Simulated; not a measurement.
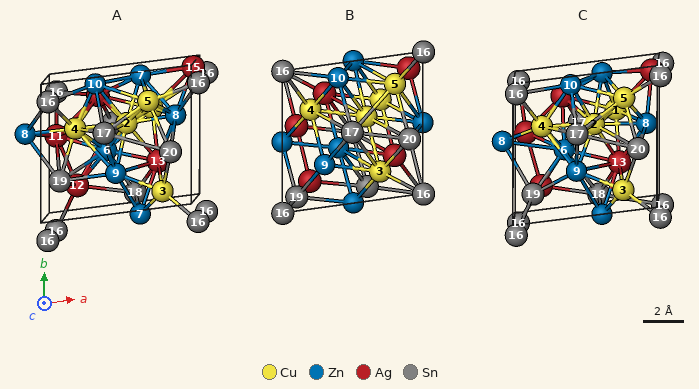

3 geometries from one relaxation of crystalline ZnCuAgSn (a generated structure, set up in P1) (coarse preliminary run), in shuffled order. The picture is a ball-and-stick view of the cell of the calculation, seen along the c axis.

Case: elements placed on the bcc lattice with like neighbours.

The calculation used an electronic-structure code, DFT PBE, scalar-relativistic, plane waves, PAW. (plane-wave cutoff 420 eV; k-point mesh 2 × 2 × 2; occupations gaussian; smearing width 0.1 eV; mesh shifted by (0.5, 0.5, 0.5); no spin polarisation; cell and atoms relaxed; force threshold 0.04 eV/Å; at most 50 steps)

### Put them in the order of the run, from the start to the converged end.

B, C, A. They are steps 0, 9, 23, at +227 meV per atom, +36.7 meV per atom relative to the last. A Zn atom moves most relative to the cell: 1.54 Å roughly along [2 0 −1]. By element the largest moves are Zn 1.54 Å, Ag 1.17 Å, Sn 1.13 Å, Cu 1.03 Å. The drawn cell changes as follows: a 7.230 → 7.638 Å (+5.7 %), b 7.230 → 6.994 Å (−3.3 %), c 7.230 → 6.863 Å (−5.1 %), α 80.9° → 89.5°, β 80.9° → 89.6°, γ 80.9° → 82.3°; the volume changes by −0.5 %. Some distances before and after: Sn–Zn 2.856 → 5.104 Å, Sn–Zn 5.504 → 3.382 Å, Zn–Zn 4.676 → 2.712 Å, Cu–Sn 4.691 → 2.771 Å. Bonds break, among them: Ag–Ag (2.87 → 3.84 Å). Among the angles between lasting bonds that change: Sn–Zn–Sn 179.3° → 94.7°, Cu–Zn–Sn 179.2° → 112.9°, Cu–Zn–Zn 179.0° → 113.9°. The space group stays P1 (No. 1). Over 22 accepted moves (23 points after the start) the energy falls by 227 meV per atom. The largest force component goes from 1.7 to 0.017 eV/Å. Pressure: −0.11 GPa at the start and 0.09 GPa at the end. At 1 point the geometry stayed and the basis and grid were re-selected for the new cell (energy shift of 0.7 meV per atom at most each time). Cost: 2.9 min on 4 threads of Intel(R) Xeon(R) 6975P-C (Granite Rapids), with other jobs on the host, peak memory 1.7 GiB.
